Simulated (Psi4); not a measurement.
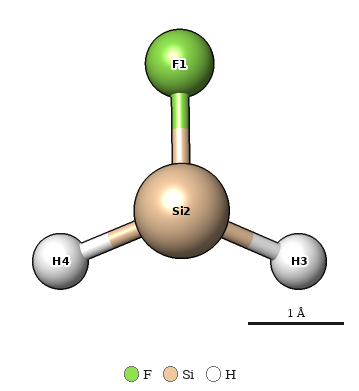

*The input geometry (ball-and-stick view, seen on its broad side; atoms are numbered from 1 in the order of the input).*

SiH$_{2}$F: excited-state calculation (part 1 of 3)

System: SiH$_{2}$F, multiplicity 2.
Method: EOM-CCSD/DZP, UHF (Psi4 1.11).

The geometry comes from this level: GFN2-xTB.

## What the program printed
```
Psi4 1.11 release

   => Loading Basis Set <=

    Name: DZP
    Role: ORBITAL
    Keyword: BASIS

         ---------------------------------------------------------
                                   SCF
                              UHF Reference
                        1 Threads,   1525 MiB Core
         ---------------------------------------------------------

  ==> Geometry <==

    Molecular point group: c1
    Full point group: C1

    Geometry (in Angstrom), charge = 0, multiplicity = 2:

       Center              X                  Y                   Z               Mass
    ------------   -----------------  -----------------  -----------------  -----------------
         F            0.830113015681     0.555585019420    -0.133353503890    18.998403162730
         SI          -0.497626984319    -0.356874980580     0.045286496110    27.976926534650
         H           -1.595406984319     0.586565019420     0.030516496110     1.007825032230
         H           -0.238986984319    -1.153094980580     1.226176496110     1.007825032230

  Running in c1 symmetry.

  Rotational constants: A =      4.35364  B =      0.51877  C =      0.48208 [cm^-1]
  Rotational constants: A = 130518.98318  B =  15552.29054  C =  14452.38308 [MHz]
  Nuclear repulsion =   55.499457272815420

  Charge       = 0
  Multiplicity = 2
  Electrons    = 25
  Nalpha       = 13
  Nbeta        = 12

  ==> Algorithm <==

  SCF Algorithm Type is PK.
  DIIS enabled.
  MOM disabled.
  Fractional occupation disabled.
  Guess Type is SAD.
  Energy threshold   = 1.00e-08
  Density threshold  = 1.00e-08
  Integral threshold = 1.00e-12

  ==> Primary Basis <==

  Basis Set: DZP
    Blend: DZP
    Number of shells: 24
    Number of basis functions: 50
    Number of Cartesian functions: 50
    Spherical Harmonics?: false
    Max angular momentum: 2

  ==> Integral Setup <==

  Using in-core PK algorithm.
   Calculation information:
      Number of atoms:                   4
      Number of AO shells:              24
      Number of primitives:             46
      Number of atomic orbitals:        50
      Number of basis functions:        50

      Integral cutoff                 1.00e-12
      Number of threads:                 1

  Performing in-core PK
  Using 1626900 doubles for integral storage.
  We computed 43206 shell quartets total.
  Whereas there are 45150 unique shell quartets.

  ==> DiskJK: Disk-Based J/K Matrices <==

    J tasked:                  Yes
    K tasked:                  Yes
    wK tasked:                  No
    Memory [MiB]:             1144
    Schwarz Cutoff:          1E-12

  Minimum eigenvalue in the overlap matrix is 1.4887892228E-03.
  Reciprocal condition number of the overlap matrix is 2.9519198549E-04.
    Using symmetric orthogonalization.

  ==> Pre-Iterations <==

  SCF Guess: Superposition of Atomic Densities via on-the-fly atomic UHF (no occupation information).

   -------------------------
    Irrep   Nso     Nmo
   -------------------------
     A         50      50
   -------------------------
    Total      50      50
   -------------------------

  ==> Iterations <==

                        Total Energy        Delta E     RMS |[F,P]|

   @UHF iter SAD:  -388.82998879155491   -3.88830e+02   0.00000e+00
   @UHF iter   1:  -389.51545154337248   -6.85463e-01   6.07197e-03 ADIIS/DIIS
   @UHF iter   2:  -389.54481801089560   -2.93665e-02   3.86811e-03 ADIIS/DIIS
   @UHF iter   3:  -389.55703124947257   -1.22132e-02   4.64124e-04 ADIIS/DIIS
   @UHF iter   4:  -389.55766067964919   -6.29430e-04   1.16016e-04 ADIIS/DIIS
   @UHF iter   5:  -389.55772869816246   -6.80185e-05   3.78705e-05 DIIS
   @UHF iter   6:  -389.55773746946585   -8.77130e-06   1.17305e-05 DIIS
   @UHF iter   7:  -389.55773828782822   -8.18362e-07   3.54285e-06 DIIS
   @UHF iter   8:  -389.55773835877227   -7.09441e-08   1.23662e-06 DIIS
   @UHF iter   9:  -389.55773836874801   -9.97574e-09   3.55318e-07 DIIS
   @UHF iter  10:  -389.55773836953563   -7.87622e-10   8.04705e-08 DIIS
   @UHF iter  11:  -389.55773836956678   -3.11502e-11   2.14411e-08 DIIS
   @UHF iter  12:  -389.55773836956882   -2.04636e-12   6.55905e-09 DIIS
  Energy and wave function converged.

  ==> Post-Iterations <==

   @Spin Contamination Metric:   1.985636228E-03
   @S^2 Expected:                7.500000000E-01
   @S^2 Observed:                7.519856362E-01
   @S   Expected:                5.000000000E-01
   @S   Observed:                5.000000000E-01

    Orbital Energies [Eh]
    ---------------------

    Alpha Occupied:

       1A    -68.826558     2A    -26.267623     3A     -6.173566
       4A     -4.284547     5A     -4.275620     6A     -4.274220
       7A     -1.569888     8A     -0.772138     9A     -0.660790
      10A     -0.655976    11A     -0.626342    12A     -0.512919
      13A     -0.345890

    Alpha Virtual:

      14A      0.120328    15A      0.213740    16A      0.232214
      17A      0.388471    18A      0.486580    19A      0.492359
      20A      0.632915    21A      0.869418    22A      0.875513
      23A      0.940608    24A      0.970341    25A      1.014951
      26A      1.149172    27A      1.212903    28A      1.227820
      29A      1.376832    30A      1.421064    31A      1.463064
      32A      2.105026    33A      2.151240    34A      2.181620
      35A      2.260147    36A      2.368294    37A      2.375402
      38A      2.511042    39A      2.553333    40A      2.753899
      41A      2.965040    42A      3.119935    43A      3.341422
      44A      4.360374    45A      5.273767    46A      5.556287
      47A      5.570859    48A      6.516908    49A     56.565603
      50A    147.497925

    Beta Occupied:

       1A    -68.820570     2A    -26.264520     3A     -6.164200
       4A     -4.271844     5A     -4.270478     6A     -4.261972
       7A     -1.561416     8A     -0.745561     9A     -0.652369
      10A     -0.633965    11A     -0.601138    12A     -0.497414

    Beta Virtual:

      13A      0.050595    14A      0.147586    15A      0.250748
      16A      0.255645    17A      0.407422    18A      0.498761
      19A      0.559792    20A      0.651027    21A      0.889316
      22A      0.916534    23A      0.981898    24A      0.996411
      25A      1.022726    26A      1.171768    27A      1.224258
      28A      1.232029    29A      1.384209    30A      1.432059
      31A      1.472258    32A      2.112240    33A      2.161966
      34A      2.189686    35A      2.267370    36A      2.371205
      37A      2.378475    38A      2.517881    39A      2.556607
      40A      2.761394    41A      2.970680    42A      3.124458
      43A      3.348377    44A      4.363993    45A      5.304094
      46A      5.562965    47A      5.578455    48A      6.525474
      49A     56.567486    50A    147.502762

    Final Occupation by Irrep:
              A
    DOCC [    12 ]
    SOCC [     1 ]
    NA   [    13 ]
    NB   [    12 ]

  @UHF Final Energy:  -389.55773836956882

   => Energetics <=

    Nuclear Repulsion Energy =             55.4994572728154196
    One-Electron Energy =                -652.1228674915265628
    Two-Electron Energy =                 207.0656718491422623
    Total Energy =                       -389.5577383695688241

  UHF NO Occupations:
  HONO-2 :   11  A 1.9999037
  HONO-1 :   12  A 1.9991792
  HONO-0 :   13  A 1.0000000
  LUNO+0 :   14  A 0.0008208
  LUNO+1 :   15  A 0.0000963
  LUNO+2 :   16  A 0.0000411
  LUNO+3 :   17  A 0.0000190

Computation Completed

Properties will be evaluated at   0.000000,   0.000000,   0.000000 [a0]

Properties computed using the SCF density matrix

 Multipole Moments:

 ------------------------------------------------------------------------------------
     Multipole            Electronic (a.u.)      Nuclear  (a.u.)        Total (a.u.)
 ------------------------------------------------------------------------------------

 L = 1.  Multiply by 2.5417464519 to convert [e a0] to [Debye]
 Dipole X            :          1.8390382           -2.5136279           -0.6745897
 Dipole Y            :          0.5689910           -1.0629984           -0.4940074
 Dipole Z            :         -1.2583624            1.3048982            0.0465358
 Magnitude           :                                                    0.8374247

 ------------------------------------------------------------------------------------

	total time  =          1 seconds =       0.02 minutes
 MINTS: Wrapper to libmints.

   Calculation information:
      Number of threads:                 1
      Number of atoms:                   4
      Number of AO shells:              24
      Number of SO shells:              24
      Number of primitives:             46
      Number of atomic orbitals:        50
      Number of basis functions:        50

      Number of irreps:                  1
      Integral cutoff                 1.00e-12
      Number of functions per irrep: [  50 ]

 OEINTS: Overlap, kinetic, potential, dipole, and quadrupole integrals
         stored in file 35.

      Computing two-electron integrals...done
      Computed 753387 non-zero two-electron integrals.
        Stored in file 33.

	Wfn Parameters:
	--------------------
	Wavefunction         = CCSD
	Number of irreps     = 1
	Number of MOs        = 50
	Number of active MOs = 44
	AO-Basis             = NONE
	Semicanonical        = false
	Reference            = UHF
	Print Level          = 1

	IRREP	# MOs	# FZDC	# DOCC	# SOCC	# VIRT	# FZVR
	-----	-----	------	------	------	------	------
	 A	   50	    6	    6	    1	    37	    0
	Transforming integrals...
	IWL integrals will be deleted.
	(OO|OO)...
	Presorting SO-basis two-electron integrals.
	Sorting File: SO Ints (nn|nn) nbuckets = 1
	Constructing frozen core operators
	Starting AA/AB first half-transformation.
	Sorting AA/AB half-transformed integrals.
	Starting BB first half-transformation.
	Sorting BB half-transformed integrals.
	First half integral transformation complete.
	Starting AA second half-transformation.
	Starting AB second half-transformation.
	Starting BB second half-transformation.
	Two-electron integral transformation complete.
	(OO|OV)...
	Starting AA second half-transformation.
	Starting AB second half-transformation.
	Starting BB second half-transformation.
	Two-electron integral transformation complete.
	(OO|VV)...
	Starting AA second half-transformation.
	Starting AB second half-transformation.
	Starting BB second half-transformation.
	Two-electron integral transformation complete.
	(OV|OO)...
	Starting AA/AB first half-transformation.
	Sorting AA/AB half-transformed integrals.
	Starting BB first half-transformation.
	Sorting BB half-transformed integrals.
	First half integral transformation complete.
	Starting AA second half-transformation.
	Starting AB second half-transformation.
	Starting BB second half-transformation.
	Two-electron integral transformation complete.
	(OV|OV)...
	Starting AA second half-transformation.
	Starting AB second half-transformation.
	Starting BB second half-transformation.
	Two-electron integral transformation complete.
	(OV|VV)...
	Starting AA second half-transformation.
	Starting AB second half-transformation.
	Starting BB second half-transformation.
	Two-electron integral transformation complete.
	(VV|OO)...
	Starting AA/AB first half-transformation.
	Sorting AA/AB half-transformed integrals.
	Starting BB first half-transformation.
	Sorting BB half-transformed integrals.
	First half integral transformation complete.
	Starting AA second half-transformation.
	Starting AB second half-transformation.
	Starting BB second half-transformation.
	Two-electron integral transformation complete.
	(VV|OV)...
	Starting AA second half-transformation.
	Starting AB second half-transformation.
	Starting BB second half-transformation.
	Two-electron integral transformation complete.
	(VV|VV)...
	Starting AA second half-transformation.
	Starting AB second half-transformation.
	Starting BB second half-transformation.
	Two-electron integral transformation complete.
	Frozen core energy     =   -400.80836632366902

	Size of irrep 0 of <AB|CD> integrals:      0.444 (MW) /      3.548 (MB)
	Total:                                     0.444 (MW) /      3.548 (MB)

	Size of irrep 0 of <ab|cd> integrals:      0.494 (MW) /      3.954 (MB)
	Total:                                     0.494 (MW) /      3.954 (MB)

	Size of irrep 0 of <Ab|Cd> integrals:      1.977 (MW) /     15.815 (MB)
	Total:                                     1.977 (MW) /     15.815 (MB)

	Size of irrep 0 of <IA|BC> integrals:      0.355 (MW) /      2.837 (MB)
	Total:                                     0.355 (MW) /      2.837 (MB)

	Size of irrep 0 of <ia|bc> integrals:      0.329 (MW) /      2.634 (MB)
	Total:                                     0.329 (MW) /      2.634 (MB)

	Size of irrep 0 of <Ia|Bc> integrals:      0.374 (MW) /      2.992 (MB)
	Total:                                     0.374 (MW) /      2.992 (MB)

	Size of irrep 0 of <iA|bC> integrals:      0.312 (MW) /      2.497 (MB)
	Total:                                     0.312 (MW) /      2.497 (MB)

	Size of irrep 0 of tIjAb amplitudes:       0.059 (MW) /      0.472 (MB)
	Total:                                     0.059 (MW) /      0.472 (MB)

	Nuclear Rep. energy          =     55.49945727281542
	SCF energy                   =   -389.55773836956882
	One-electron energy          =    -78.66185313938485
	Two-electron (AA) energy     =      7.94006752969364
	Two-electron (BB) energy     =      6.30227136582044
	Two-electron (AB) energy     =     20.17068492515554
	Two-electron energy          =     34.41302382066962
	Reference energy             =   -389.55773836956882

	total time  =          1 seconds =       0.02 minutes
            **************************
            *                        *
            *        CCENERGY        *
            *                        *
            **************************

    Nuclear Rep. energy (wfn)     =   55.499457272815420
    SCF energy          (wfn)     = -389.557738369568824
    Reference energy    (file100) = -389.557738369568824

    Input parameters:
    -----------------
    Wave function   =     CCSD
    Reference wfn   =     UHF
    Brueckner       =     No
    Memory (Mbytes) =     1600.0
    Maxiter         =     50
    R_Convergence   =     1.0e-07
    E_Convergence   =     1.0e-06
    Restart         =     Yes
    DIIS            =     Yes
    AO Basis        =     NONE
    ABCD            =     NEW
    Cache Level     =     2
    Cache Type      =     LRU
    Print Level     =     1
    Num. of threads =     1
    # Amps to Print =     10
    Print MP2 Amps? =     No
    Analyze T2 Amps =     No
    Print Pair Ener =     No
    Local CC        =     No
    SCS-MP2         =     False
    SCSN-MP2        =     False
    SCS-CCSD        =     False

MP2 correlation energy -0.2507588393771878
                Solving CC Amplitude Equations
                ------------------------------
  Iter             Energy              RMS        T1Diag      D1Diag    New D1Diag    D2Diag
  ----     ---------------------    ---------   ----------  ----------  ----------   --------
     0        -0.250758839377188    0.000e+00    0.000000    0.000000    0.000000    0.000000
     1        -0.258004922669138    7.128e-02    0.015658    0.000000    0.000000    0.000000
     2        -0.265437696138414    2.042e-02    0.015248    0.000000    0.000000    0.000000
     3        -0.267516766729150    1.146e-02    0.018095    0.000000    0.000000    0.000000
     4        -0.267523092679823    3.069e-03    0.018893    0.000000    0.000000    0.000000
     5        -0.267479738801355    1.463e-03    0.019260    0.000000    0.000000    0.000000
     6        -0.267481613933281    4.638e-04    0.019372    0.000000    0.000000    0.000000
     7        -0.267481419329868    1.600e-04    0.019391    0.000000    0.000000    0.000000
     8        -0.267481696230985    4.664e-05    0.019391    0.000000    0.000000    0.000000
     9        -0.267482467277469    1.415e-05    0.019392    0.000000    0.000000    0.000000
    10        -0.267482376565339    4.218e-06    0.019391    0.000000    0.000000    0.000000
    11        -0.267482391596135    1.500e-06    0.019391    0.000000    0.000000    0.000000
    12        -0.267482375006024    4.978e-07    0.019391    0.000000    0.000000    0.000000
    13        -0.267482382462517    1.757e-07    0.019391    0.000000    0.000000    0.000000
    14        -0.267482383668201    6.467e-08    0.019391    0.000000    0.000000    0.000000

    Iterations converged.
```

The Psi4 run behind this (4 atoms in its input) needed 22 s on one thread of Intel Xeon Platinum 8375C (Ice Lake). The command was `psi4 -n 1 input.dat output.dat`. The host was shared with other jobs.
